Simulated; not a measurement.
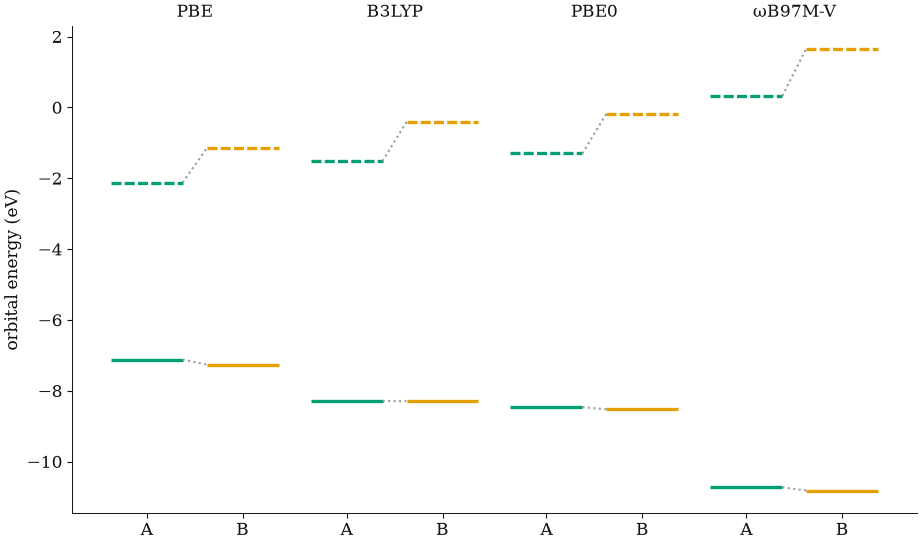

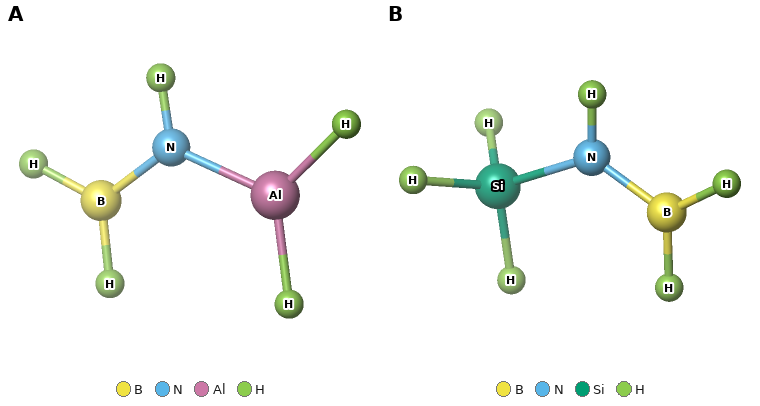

One change: A, AlBNH₅ (SMILES B[NH][AlH2]), becomes B, BSiNH₆ (SMILES BN[SiH3]). AlH₂ on N is replaced by SiH₃. HOMO (solid) and LUMO (dashed) computed in def2-TZVPP at PBE0-D4/def2-TZVP geometries, both minima by their frequencies, gas phase. Empty levels above zero depend strongly on the basis.

### What does the change do to HOMO and LUMO?

PBE: the HOMO falls by 0.14 eV, the LUMO rises by 0.97 eV, and the separation goes from 5.00 to 6.11 eV. B3LYP: the HOMO hardly moves, the LUMO rises by 1.11 eV, and the separation goes from 6.77 to 7.89 eV. PBE0: the HOMO falls by 0.06 eV, the LUMO rises by 1.13 eV, and the separation goes from 7.16 to 8.35 eV. ωB97M-V: the HOMO falls by 0.09 eV, the LUMO rises by 1.34 eV, and the separation goes from 11.05 to 12.48 eV.

### Do the functionals agree on the effect?

They agree on the direction for both levels; the HOMO shift lies between −0.14 and −0.01 eV and the LUMO shift between 0.97 and 1.34 eV, while the separations themselves differ by up to 6.4 eV between functionals.
